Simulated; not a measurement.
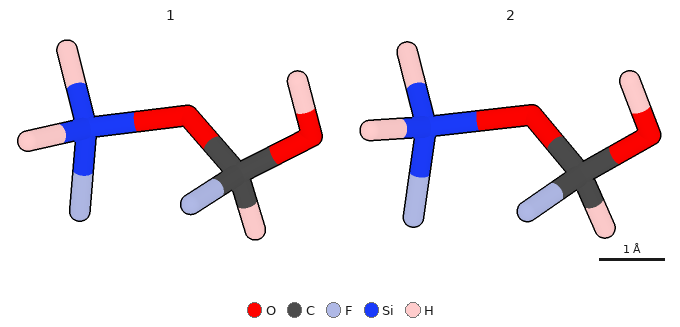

Two geometries of CH4F2O2Si, drawn at one scale. One is the start of a relaxation, the other its converged end. The picture is a stick view, seen at a tilt.

Method: RKS PBE0-D4/def2-TZVP. (force threshold 0.005 eV/Å; at most 150 steps)

Q: Which one is relaxed?

A: Structure 1 is the relaxed one. The start comes from PBE-D4/def2-SVP. After 12 geometry steps the energy has fallen by 2.07 kcal/mol. The largest force component goes from 1.2 to 0.0041 eV/Å. The largest moves after the best rigid fit, 0.19 Å, are those of F and H atoms. Largest moves by element: F 0.19 Å, H 0.19 Å, O 0.10 Å, C 0.07 Å, Si 0.03 Å. Near-neighbour distances that change, for instance: O–Si 1.686 → 1.644 Å, F–Si 1.634 → 1.593 Å, C–F 1.403 → 1.382 Å, C–H 1.112 → 1.092 Å. Among the angles between lasting bonds that change: C–O–Si 125.1° → 127.5°.

Cost: the PBE0-D4/def2-TZVP relaxation behind this (10 atoms in its input) took 35 s (wall time) on 4 threads of Intel Xeon Platinum 8488C. The host was shared, so the time is rough. The program was a development build.
